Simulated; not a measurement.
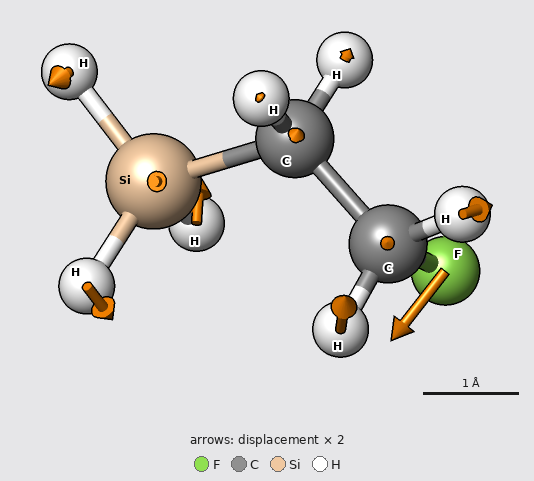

A relaxation of C₂H₇FSi (coarse preliminary run). The starting structure is drawn; orange arrows show the displacements, 2 times their true length. The two geometries are superimposed by the best rigid fit.

Style: ball-and-stick. Shown at a tilt.

The start comes from a force field.

All numbers below come from an electronic-structure code, RKS PBE-D4/def2-SVP. Set-up: force threshold 0.03 eV/Å; at most 200 steps.

Q: Describe the change and its energy.

A: The F atom moves most after the best rigid fit: 0.47 Å. Largest moves by element: F 0.47 Å, H 0.39 Å, Si 0.13 Å, C 0.09 Å. Some distances before and after: C–Si 1.806 → 1.907 Å, C–F 1.309 → 1.394 Å, H–Si 1.439 → 1.505 Å, H–Si 1.557 → 1.501 Å. Bond angles that change, for instance: Si–C–H 112.7° → 108.1°, C–Si–H 107.3° → 111.8°, C–C–Si 116.9° → 113.1°. Among other motions, groups turn about C–C by about 20°. The energy falls by 44.5 kJ/mol in 7 accepted moves (8 points after the start). The largest force component goes from 3.6 to 0.025 eV/Å. The line search rejected the trial step at point 5 of the run, counted from 0. The run took 17 s on 2 threads of Arm Neoverse V1, with other jobs on the host.
